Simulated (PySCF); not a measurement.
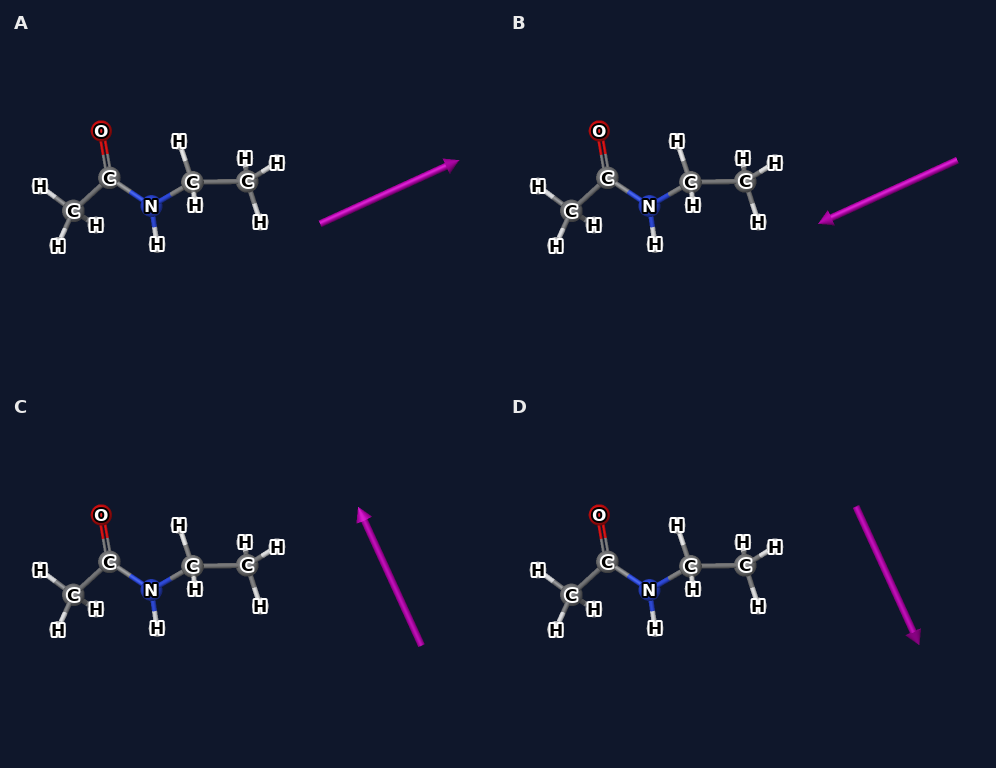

The same molecule four times, each with an arrow. The geometry was computed by an optimisation with GFN2-xTB. No frequency run is at hand to confirm it as a minimum. Method: PBE0/pcSseg-1, gas phase (PySCF 2.14.0).

**Which arrow points along the dipole moment, from the negative to the positive end?**

D. The dipole moment is 3.82 D.

The PBE0/pcSseg-1 NMR shielding run behind this (15 atoms in its input) took 14 s on one thread (processor not recorded).
